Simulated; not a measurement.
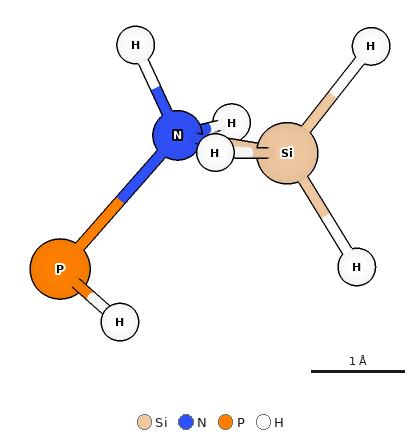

Figure 1. The input geometry (ball-and-stick view, seen at a tilt).

# SiPNH6: molecular dynamics (part 1 of 3)

The run: molecular dynamics of SiPNH6. Method and program: RKS PBE-D4/STO-3G.

It belongs to a series of runs on one base structure; here: dynamics from the highest image of the converged band.

**Input**
```yaml
crystal:
  periodic: [false, false, false]
  atoms:
    - { symbol: Si, position_ang: [-0.526798, 0.536518, -0.660425] }
    - { symbol: "N", position_ang: [0.801767, -0.476494, 0.102247] }
    - { symbol: P, position_ang: [0.417038, -0.953409, 1.918191] }
    - { symbol: H, position_ang: [-1.737899, -0.264369, -0.666321] }
    - { symbol: H, position_ang: [-0.117578, 0.832182, -2.032587] }
    - { symbol: H, position_ang: [-0.629456, 1.767843, 0.102148] }
    - { symbol: H, position_ang: [1.726174, 0.059635, -0.022579] }
    - { symbol: H, position_ang: [0.974112, -1.319235, -0.543955] }
    - { symbol: H, position_ang: [-0.818859, -0.229071, 1.786182] }
basis:
  gaussian: { orbitals: STO-3G }
hamiltonian:
  xc: pbe
  dispersion: d4
md:
  timestep: 0.5
  n_steps: 200
  ensemble: nve
  temperature: 300.0
  initial_velocities: maxwell_boltzmann
  seed: 6341
```

Machine: 1 thread of Arm Neoverse V1, 24 GiB of memory available, shared host.

Command:
```bash
dft run input.yaml --threads 1 --pin off --max-ram 2048MiB --backend cpu --events-out ev --progress --plain --runs-dir out
```

**Log**
```
Engine: dft, aarch64-unknown-linux-gnu
Functional definition: PBE
  parameter kappa = 0.804
  parameter beta = 0.06672455060314922
  exchange = pbe_x(kappa = kappa, mu = beta*pi^2/3)
  correlation = pbe_c(beta = beta)
385 factors; integrals over basis functions are off by at most 9.8e-6 eV
mean field evaluation 1: about -18521.9355 eV, gradient 2.0e1 eV
mean field evaluation 2: about -18491.7731 eV, gradient 5.8e1 eV
mean field evaluation 4: about -18523.3166 eV, gradient 6.2e0 eV
mean field evaluation 8: about -18523.4638 eV, gradient 1.1e-1 eV
mean field evaluation 16: about -18502.9093 eV, gradient 4.5e1 eV
mean field -18523.46384722 eV, -680.7247407307 hartree, gradient 3.6e-5 eV, S^2 0.000000; 1 other end points of the search recorded, 0 dependent functions left out
the calculation of the forces begins
reference -18523.46386810 eV, -680.7247414978 hartree; 21, 21 occupied and 8, 8 virtual orbitals, 385 factors
md step     0: t =     0.00 fs  T =   300.0 K  F+E_penalty+E_count = -18523.65287457 eV  E_kin = 0.271446 eV  conserved = -18523.38142857 eV  (36 SCF iters)
these checks for a lower state are left out or cut short: starts, cluster_reference, orbital_swaps, neighbouring_geometries, increment
385 factors; integrals over basis functions are off by at most 1.0e-5 eV
mean field -18523.45460787 eV, -680.7244011906 hartree, gradient 7.4e-6 eV, S^2 0.000000; 0 other end points of the search recorded, 0 dependent functions left out
the calculation of the forces begins
reference -18523.45462874 eV, -680.7244019577 hartree; 21, 21 occupied and 8, 8 virtual orbitals, 385 factors
md step     1: t =     0.50 fs  T =   290.1 K  F+E_penalty+E_count = -18523.64367256 eV  E_kin = 0.262511 eV  conserved = -18523.38116174 eV  (26 SCF iters)
[... from here on the SCF iterations and repeated set-up lines of each step are left out, up to the last step ...]
md step     2: t =     1.00 fs  T =   263.8 K  F+E_penalty+E_count = -18523.61934110 eV  E_kin = 0.238650 eV  conserved = -18523.38069067 eV  (26 SCF iters)
md step     3: t =     1.50 fs  T =   228.6 K  F+E_penalty+E_count = -18523.58697234 eV  E_kin = 0.206802 eV  conserved = -18523.38016998 eV  (26 SCF iters)
md step     4: t =     2.00 fs  T =   193.3 K  F+E_penalty+E_count = -18523.55463093 eV  E_kin = 0.174911 eV  conserved = -18523.37971964 eV  (27 SCF iters)
md step     5: t =     2.50 fs  T =   165.8 K  F+E_penalty+E_count = -18523.52939752 eV  E_kin = 0.149978 eV  conserved = -18523.37941977 eV  (26 SCF iters)
md step     6: t =     3.00 fs  T =   151.1 K  F+E_penalty+E_count = -18523.51602717 eV  E_kin = 0.136712 eV  conserved = -18523.37931503 eV  (19 SCF iters)
md step     7: t =     3.50 fs  T =   151.2 K  F+E_penalty+E_count = -18523.51618771 eV  E_kin = 0.136769 eV  conserved = -18523.37941860 eV  (20 SCF iters)
md step     8: t =     4.00 fs  T =   164.1 K  F+E_penalty+E_count = -18523.52823788 eV  E_kin = 0.148526 eV  conserved = -18523.37971173 eV  (21 SCF iters)
md step     9: t =     4.50 fs  T =   185.0 K  F+E_penalty+E_count = -18523.54755080 eV  E_kin = 0.167409 eV  conserved = -18523.38014167 eV  (27 SCF iters)
md step    10: t =     5.00 fs  T =   206.4 K  F+E_penalty+E_count = -18523.56740732 eV  E_kin = 0.186789 eV  conserved = -18523.38061857 eV  (26 SCF iters)
md step    11: t =     5.50 fs  T =   220.4 K  F+E_penalty+E_count = -18523.58047624 eV  E_kin = 0.199458 eV  conserved = -18523.38101815 eV  (26 SCF iters)
md step    12: t =     6.00 fs  T =   220.6 K  F+E_penalty+E_count = -18523.58080615 eV  E_kin = 0.199608 eV  conserved = -18523.38119842 eV  (26 SCF iters)
md step    13: t =     6.50 fs  T =   204.4 K  F+E_penalty+E_count = -18523.56601128 eV  E_kin = 0.184963 eV  conserved = -18523.38104849 eV  (26 SCF iters)
md step    14: t =     7.00 fs  T =   175.0 K  F+E_penalty+E_count = -18523.53888484 eV  E_kin = 0.158322 eV  conserved = -18523.38056284 eV  (26 SCF iters)
md step    15: t =     7.50 fs  T =   140.8 K  F+E_penalty+E_count = -18523.50731305 eV  E_kin = 0.127411 eV  conserved = -18523.37990233 eV  (26 SCF iters)
md step    16: t =     8.00 fs  T =   113.1 K  F+E_penalty+E_count = -18523.48167565 eV  E_kin = 0.102314 eV  conserved = -18523.37936202 eV  (20 SCF iters)
md step    17: t =     8.50 fs  T =   100.7 K  F+E_penalty+E_count = -18523.47035842 eV  E_kin = 0.091154 eV  conserved = -18523.37920483 eV  (19 SCF iters)
md step    18: t =     9.00 fs  T =   106.5 K  F+E_penalty+E_count = -18523.47582168 eV  E_kin = 0.096340 eV  conserved = -18523.37948163 eV  (19 SCF iters)
md step    19: t =     9.50 fs  T =   125.8 K  F+E_penalty+E_count = -18523.49383298 eV  E_kin = 0.113831 eV  conserved = -18523.38000242 eV  (26 SCF iters)
md step    20: t =    10.00 fs  T =   150.0 K  F+E_penalty+E_count = -18523.51625866 eV  E_kin = 0.135767 eV  conserved = -18523.38049194 eV  (26 SCF iters)
md step    21: t =    10.50 fs  T =   170.7 K  F+E_penalty+E_count = -18523.53521103 eV  E_kin = 0.154443 eV  conserved = -18523.38076798 eV  (27 SCF iters)
md step    22: t =    11.00 fs  T =   182.5 K  F+E_penalty+E_count = -18523.54594387 eV  E_kin = 0.165146 eV  conserved = -18523.38079836 eV  (26 SCF iters)
md step    23: t =    11.50 fs  T =   184.4 K  F+E_penalty+E_count = -18523.54752336 eV  E_kin = 0.166873 eV  conserved = -18523.38065050 eV  (27 SCF iters)
md step    24: t =    12.00 fs  T =   178.5 K  F+E_penalty+E_count = -18523.54192136 eV  E_kin = 0.161504 eV  conserved = -18523.38041703 eV  (26 SCF iters)
md step    25: t =    12.50 fs  T =   168.5 K  F+E_penalty+E_count = -18523.53262898 eV  E_kin = 0.152459 eV  conserved = -18523.38016989 eV  (26 SCF iters)
md step    26: t =    13.00 fs  T =   158.6 K  F+E_penalty+E_count = -18523.52349071 eV  E_kin = 0.143537 eV  conserved = -18523.37995420 eV  (27 SCF iters)
md step    27: t =    13.50 fs  T =   152.6 K  F+E_penalty+E_count = -18523.51791363 eV  E_kin = 0.138112 eV  conserved = -18523.37980133 eV  (26 SCF iters)
md step    28: t =    14.00 fs  T =   153.2 K  F+E_penalty+E_count = -18523.51831710 eV  E_kin = 0.138579 eV  conserved = -18523.37973805 eV  (39 SCF iters)
md step    29: t =    14.50 fs  T =   161.2 K  F+E_penalty+E_count = -18523.52567633 eV  E_kin = 0.145885 eV  conserved = -18523.37979101 eV  (26 SCF iters)
md step    30: t =    15.00 fs  T =   175.9 K  F+E_penalty+E_count = -18523.53912219 eV  E_kin = 0.159144 eV  conserved = -18523.37997783 eV  (27 SCF iters)
md step    31: t =    15.50 fs  T =   193.9 K  F+E_penalty+E_count = -18523.55574333 eV  E_kin = 0.175460 eV  conserved = -18523.38028326 eV  (26 SCF iters)
md step    32: t =    16.00 fs  T =   210.3 K  F+E_penalty+E_count = -18523.57091781 eV  E_kin = 0.190283 eV  conserved = -18523.38063499 eV  (25 SCF iters)
md step    33: t =    16.50 fs  T =   219.5 K  F+E_penalty+E_count = -18523.57952958 eV  E_kin = 0.198637 eV  conserved = -18523.38089255 eV  (25 SCF iters)
md step    34: t =    17.00 fs  T =   218.0 K  F+E_penalty+E_count = -18523.57814234 eV  E_kin = 0.197252 eV  conserved = -18523.38089031 eV  (25 SCF iters)
md step    35: t =    17.50 fs  T =   206.5 K  F+E_penalty+E_count = -18523.56741099 eV  E_kin = 0.186862 eV  conserved = -18523.38054861 eV  (25 SCF iters)
md step    36: t =    18.00 fs  T =   191.3 K  F+E_penalty+E_count = -18523.55306803 eV  E_kin = 0.173075 eV  conserved = -18523.37999342 eV  (26 SCF iters)
md step    37: t =    18.50 fs  T =   181.5 K  F+E_penalty+E_count = -18523.54380212 eV  E_kin = 0.164245 eV  conserved = -18523.37955752 eV  (26 SCF iters)
md step    38: t =    19.00 fs  T =   184.2 K  F+E_penalty+E_count = -18523.54624412 eV  E_kin = 0.166683 eV  conserved = -18523.37956146 eV  (26 SCF iters)
md step    39: t =    19.50 fs  T =   199.2 K  F+E_penalty+E_count = -18523.56028433 eV  E_kin = 0.180248 eV  conserved = -18523.38003661 eV  (26 SCF iters)
md step    40: t =    20.00 fs  T =   218.8 K  F+E_penalty+E_count = -18523.57864581 eV  E_kin = 0.197962 eV  conserved = -18523.38068417 eV  (26 SCF iters)
md step    41: t =    20.50 fs  T =   232.3 K  F+E_penalty+E_count = -18523.59129279 eV  E_kin = 0.210172 eV  conserved = -18523.38112034 eV  (26 SCF iters)
md step    42: t =    21.00 fs  T =   232.1 K  F+E_penalty+E_count = -18523.59119359 eV  E_kin = 0.210050 eV  conserved = -18523.38114349 eV  (24 SCF iters)
md step    43: t =    21.50 fs  T =   217.4 K  F+E_penalty+E_count = -18523.57753052 eV  E_kin = 0.196733 eV  conserved = -18523.38079790 eV  (24 SCF iters)
md step    44: t =    22.00 fs  T =   193.4 K  F+E_penalty+E_count = -18523.55523977 eV  E_kin = 0.174969 eV  conserved = -18523.38027043 eV  (26 SCF iters)
md step    45: t =    22.50 fs  T =   168.5 K  F+E_penalty+E_count = -18523.53226811 eV  E_kin = 0.152505 eV  conserved = -18523.37976263 eV  (26 SCF iters)
md step    46: t =    23.00 fs  T =   151.4 K  F+E_penalty+E_count = -18523.51644495 eV  E_kin = 0.137024 eV  conserved = -18523.37942070 eV  (26 SCF iters)
md step    47: t =    23.50 fs  T =   147.9 K  F+E_penalty+E_count = -18523.51311395 eV  E_kin = 0.133792 eV  conserved = -18523.37932150 eV  (20 SCF iters)
md step    48: t =    24.00 fs  T =   159.5 K  F+E_penalty+E_count = -18523.52383575 eV  E_kin = 0.144353 eV  conserved = -18523.37948235 eV  (21 SCF iters)
md step    49: t =    24.50 fs  T =   183.7 K  F+E_penalty+E_count = -18523.54607217 eV  E_kin = 0.166202 eV  conserved = -18523.37986989 eV  (26 SCF iters)
md step    50: t =    25.00 fs  T =   213.7 K  F+E_penalty+E_count = -18523.57373550 eV  E_kin = 0.193337 eV  conserved = -18523.38039859 eV  (25 SCF iters)
md step    51: t =    25.50 fs  T =   240.6 K  F+E_penalty+E_count = -18523.59860745 eV  E_kin = 0.217679 eV  conserved = -18523.38092808 eV  (26 SCF iters)
md step    52: t =    26.00 fs  T =   255.7 K  F+E_penalty+E_count = -18523.61265833 eV  E_kin = 0.231394 eV  conserved = -18523.38126426 eV  (26 SCF iters)
md step    53: t =    26.50 fs  T =   254.0 K  F+E_penalty+E_count = -18523.61107950 eV  E_kin = 0.229860 eV  conserved = -18523.38121996 eV  (26 SCF iters)
md step    54: t =    27.00 fs  T =   236.9 K  F+E_penalty+E_count = -18523.59506632 eV  E_kin = 0.214333 eV  conserved = -18523.38073369 eV  (26 SCF iters)
md step    55: t =    27.50 fs  T =   212.8 K  F+E_penalty+E_count = -18523.57251515 eV  E_kin = 0.192520 eV  conserved = -18523.37999481 eV  (26 SCF iters)
md step    56: t =    28.00 fs  T =   194.0 K  F+E_penalty+E_count = -18523.55493311 eV  E_kin = 0.175522 eV  conserved = -18523.37941095 eV  (26 SCF iters)
md step    57: t =    28.50 fs  T =   190.0 K  F+E_penalty+E_count = -18523.55127999 eV  E_kin = 0.171947 eV  conserved = -18523.37933316 eV  (26 SCF iters)
md step    58: t =    29.00 fs  T =   202.3 K  F+E_penalty+E_count = -18523.56278675 eV  E_kin = 0.183022 eV  conserved = -18523.37976448 eV  (26 SCF iters)
md step    59: t =    29.50 fs  T =   223.8 K  F+E_penalty+E_count = -18523.58287904 eV  E_kin = 0.202501 eV  conserved = -18523.38037843 eV  (24 SCF iters)
md step    60: t =    30.00 fs  T =   244.4 K  F+E_penalty+E_count = -18523.60195445 eV  E_kin = 0.221135 eV  conserved = -18523.38081985 eV  (27 SCF iters)
md step    61: t =    30.50 fs  T =   256.2 K  F+E_penalty+E_count = -18523.61277148 eV  E_kin = 0.231830 eV  conserved = -18523.38094194 eV  (26 SCF iters)
md step    62: t =    31.00 fs  T =   256.5 K  F+E_penalty+E_count = -18523.61291446 eV  E_kin = 0.232112 eV  conserved = -18523.38080251 eV  (26 SCF iters)
md step    63: t =    31.50 fs  T =   247.1 K  F+E_penalty+E_count = -18523.60415557 eV  E_kin = 0.223621 eV  conserved = -18523.38053467 eV  (26 SCF iters)
md step    64: t =    32.00 fs  T =   232.4 K  F+E_penalty+E_count = -18523.59049552 eV  E_kin = 0.210245 eV  conserved = -18523.38025011 eV  (27 SCF iters)
md step    65: t =    32.50 fs  T =   217.0 K  F+E_penalty+E_count = -18523.57636730 eV  E_kin = 0.196349 eV  conserved = -18523.38001824 eV  (27 SCF iters)
md step    66: t =    33.00 fs  T =   205.1 K  F+E_penalty+E_count = -18523.56543508 eV  E_kin = 0.185552 eV  conserved = -18523.37988316 eV  (27 SCF iters)
md step    67: t =    33.50 fs  T =   198.9 K  F+E_penalty+E_count = -18523.55982139 eV  E_kin = 0.179945 eV  conserved = -18523.37987659 eV  (27 SCF iters)
md step    68: t =    34.00 fs  T =   198.5 K  F+E_penalty+E_count = -18523.55960175 eV  E_kin = 0.179590 eV  conserved = -18523.38001138 eV  (27 SCF iters)
md step    69: t =    34.50 fs  T =   201.6 K  F+E_penalty+E_count = -18523.56266762 eV  E_kin = 0.182409 eV  conserved = -18523.38025871 eV  (27 SCF iters)
md step    70: t =    35.00 fs  T =   204.2 K  F+E_penalty+E_count = -18523.56526755 eV  E_kin = 0.184739 eV  conserved = -18523.38052866 eV  (27 SCF iters)
md step    71: t =    35.50 fs  T =   202.0 K  F+E_penalty+E_count = -18523.56348638 eV  E_kin = 0.182811 eV  conserved = -18523.38067506 eV  (27 SCF iters)
md step    72: t =    36.00 fs  T =   193.3 K  F+E_penalty+E_count = -18523.55550212 eV  E_kin = 0.174946 eV  conserved = -18523.38055603 eV  (27 SCF iters)
md step    73: t =    36.50 fs  T =   180.7 K  F+E_penalty+E_count = -18523.54362559 eV  E_kin = 0.163475 eV  conserved = -18523.38015102 eV  (27 SCF iters)
md step    74: t =    37.00 fs  T =   171.0 K  F+E_penalty+E_count = -18523.53438253 eV  E_kin = 0.154726 eV  conserved = -18523.37965635 eV  (27 SCF iters)
md step    75: t =    37.50 fs  T =   172.4 K  F+E_penalty+E_count = -18523.53538950 eV  E_kin = 0.155974 eV  conserved = -18523.37941586 eV  (26 SCF iters)
md step    76: t =    38.00 fs  T =   188.5 K  F+E_penalty+E_count = -18523.55021560 eV  E_kin = 0.170554 eV  conserved = -18523.37966165 eV  (27 SCF iters)
md step    77: t =    38.50 fs  T =   215.2 K  F+E_penalty+E_count = -18523.57501700 eV  E_kin = 0.194724 eV  conserved = -18523.38029306 eV  (24 SCF iters)
md step    78: t =    39.00 fs  T =   242.2 K  F+E_penalty+E_count = -18523.60006305 eV  E_kin = 0.219119 eV  conserved = -18523.38094410 eV  (27 SCF iters)
md step    79: t =    39.50 fs  T =   258.5 K  F+E_penalty+E_count = -18523.61519193 eV  E_kin = 0.233928 eV  conserved = -18523.38126416 eV  (27 SCF iters)
md step    80: t =    40.00 fs  T =   258.7 K  F+E_penalty+E_count = -18523.61516551 eV  E_kin = 0.234041 eV  conserved = -18523.38112485 eV  (27 SCF iters)
md step    81: t =    40.50 fs  T =   244.4 K  F+E_penalty+E_count = -18523.60179334 eV  E_kin = 0.221167 eV  conserved = -18523.38062618 eV  (26 SCF iters)
md step    82: t =    41.00 fs  T =   223.9 K  F+E_penalty+E_count = -18523.58254112 eV  E_kin = 0.202549 eV  conserved = -18523.37999198 eV  (27 SCF iters)
md step    83: t =    41.50 fs  T =   207.4 K  F+E_penalty+E_count = -18523.56710734 eV  E_kin = 0.187643 eV  conserved = -18523.37946406 eV  (26 SCF iters)
md step    84: t =    42.00 fs  T =   203.8 K  F+E_penalty+E_count = -18523.56364265 eV  E_kin = 0.184419 eV  conserved = -18523.37922327 eV  (27 SCF iters)
md step    85: t =    42.50 fs  T =   217.2 K  F+E_penalty+E_count = -18523.57588222 eV  E_kin = 0.196539 eV  conserved = -18523.37934320 eV  (26 SCF iters)
md step    86: t =    43.00 fs  T =   245.6 K  F+E_penalty+E_count = -18523.60195958 eV  E_kin = 0.222181 eV  conserved = -18523.37977840 eV  (27 SCF iters)
md step    87: t =    43.50 fs  T =   281.5 K  F+E_penalty+E_count = -18523.63509761 eV  E_kin = 0.254707 eV  conserved = -18523.38039024 eV  (27 SCF iters)
md step    88: t =    44.00 fs  T =   314.8 K  F+E_penalty+E_count = -18523.66579996 eV  E_kin = 0.284812 eV  conserved = -18523.38098844 eV  (27 SCF iters)
md step    89: t =    44.50 fs  T =   335.4 K  F+E_penalty+E_count = -18523.68488994 eV  E_kin = 0.303519 eV  conserved = -18523.38137047 eV  (26 SCF iters)
md step    90: t =    45.00 fs  T =   337.5 K  F+E_penalty+E_count = -18523.68673038 eV  E_kin = 0.305364 eV  conserved = -18523.38136589 eV  (27 SCF iters)
md step    91: t =    45.50 fs  T =   321.5 K  F+E_penalty+E_count = -18523.67182477 eV  E_kin = 0.290909 eV  conserved = -18523.38091626 eV  (26 SCF iters)
md step    92: t =    46.00 fs  T =   295.5 K  F+E_penalty+E_count = -18523.64754330 eV  E_kin = 0.267374 eV  conserved = -18523.38016900 eV  (27 SCF iters)
md step    93: t =    46.50 fs  T =   272.1 K  F+E_penalty+E_count = -18523.62566257 eV  E_kin = 0.246183 eV  conserved = -18523.37947919 eV  (27 SCF iters)
md step    94: t =    47.00 fs  T =   262.7 K  F+E_penalty+E_count = -18523.61689728 eV  E_kin = 0.237676 eV  conserved = -18523.37922079 eV  (27 SCF iters)
md step    95: t =    47.50 fs  T =   271.7 K  F+E_penalty+E_count = -18523.62530959 eV  E_kin = 0.245798 eV  conserved = -18523.37951169 eV  (25 SCF iters)
```

Time and hardware: the PBE-D4/STO-3G dynamics run behind this (9 atoms in its input) needed 4.4 min (wall time) on one thread of Arm Neoverse V1. The machine was shared, and the program was a development build.
